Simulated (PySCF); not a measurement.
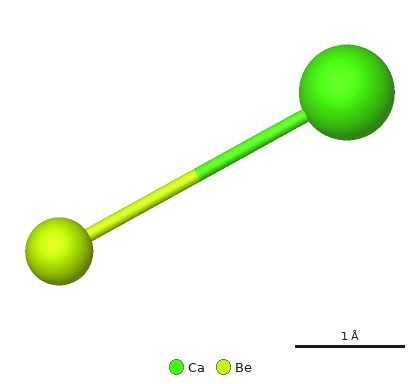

A diatomic species, drawn at its B3LYP/STO-3G (UKS) bond length. The species has charge +1 and is a spin doublet. Singly occupied orbitals: σ↑. Program: PySCF 2.14.0; non-relativistic.

Give the equilibrium distance, the harmonic wavenumber and the dissociation energy to ground-configuration atoms with B3LYP/STO-3G (UKS); BP86/STO-3G (UKS); HSE06/STO-3G (UKS); PW91/STO-3G (UKS).

The species is BeCa⁺.

```csv
level,r_e (Å),ω_e (cm⁻¹),D_e (eV)
B3LYP/STO-3G (UKS),3.039,303,1.02
BP86/STO-3G (UKS),3.024,312,1.14
HSE06/STO-3G (UKS),3.019,318,1.10
PW91/STO-3G (UKS),3.011,318,1.22
```
